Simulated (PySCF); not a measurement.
**C6H6ClO2 (doublet): density, localisation and related maps**

Input file:

```
{"job": {"kind": "epr", "basis": "pcH-1"}, "charge": 0, "multiplicity": 2}
O     -2.342180     1.010698     0.314303
C     -1.060185     0.593620     0.119580
C     -0.772042    -0.742694     0.281374
O     -1.764677    -1.605654     0.630216
C      0.605205    -1.289803     0.087566
C      1.613084    -0.257046    -0.293195
C      1.259334     1.040402    -0.434190
Cl     2.459701     2.210224    -0.875438
C     -0.051951     1.500320    -0.237806
H     -2.392686     1.962551     0.167532
H     -1.416601    -2.502256     0.701299
H      0.580991    -2.078086    -0.684227
H      0.932986    -1.794789     1.012388
H      2.626971    -0.585012    -0.448800
H     -0.282364     2.545515    -0.362514
```

Run with:

```sh
OMP_NUM_THREADS=1 python probes_run.py task.json out
```

Geometry: GFN2-xTB.

Theory: UKS B3LYP, pcH-1 on C Cl H O, non-relativistic, mean-field spin-orbit, GIAO in PySCF 2.14.0, density-fitted response routines.

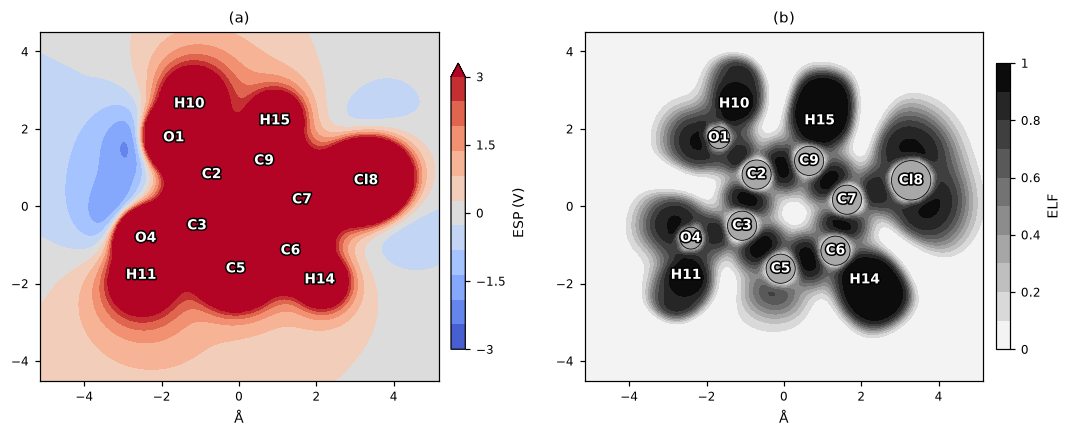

Figure 1. (a) molecular electrostatic potential; (b) ELF on the plane of atoms Cl8, C7 and C9. Grey discs cover the atomic cores in the ELF map.

**What do the fields say about this system?**

The plane passes through O, C, Cl and H nuclei. C–C (1.35 Å): the ELF peaks at about 0.95 between the atoms: a covalent bond. C–O (1.36 Å): the ELF peaks at about 0.90 between the atoms: a shared but strongly polarised pair. C–Cl (1.73 Å): the ELF peaks at about 0.90 between the atoms; localised, covalent bonding. O–H (0.96 Å): the ELF climbs to about 1 towards the hydrogen, as it does in any bond to H; an ordinary covalent bond to hydrogen. C–C (1.40 Å): the ELF peaks at about 0.95 between the atoms (localised, covalent bonding). The ELF also peaks beside O4, Cl8 and O1, away from the bonds: non-bonding electrons, paired or unpaired. In this plane, outside the dense part of the molecule, the potential is most negative (−2.0 V) near O1.

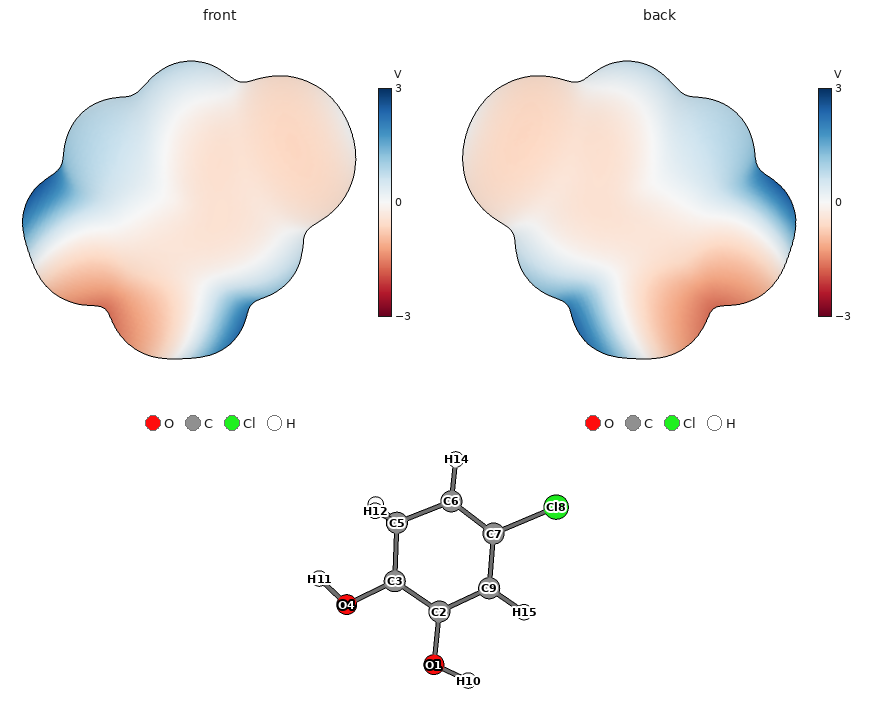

Figure 2. The electrostatic potential painted on the density surface at 0.001 e/bohr³, seen from the front and from behind; the colour scale runs from red (negative) to blue (positive). The bare structure is drawn below in the same view.

**Which sites attract a positive test charge, and which a negative one?**

A positive charge is drawn to the negative regions and a negative charge to the positive ones. The most negative region (about −1.6 V) lies over O1 and O4, the most positive (about +2.4 V) over H11.

Run time: the PySCF run behind this (15 atoms in its input) took 2.2 min of wall time on one thread of Arm Neoverse V1, with a peak memory of 0.97 GiB. The host was shared with other jobs, which can slow a run.
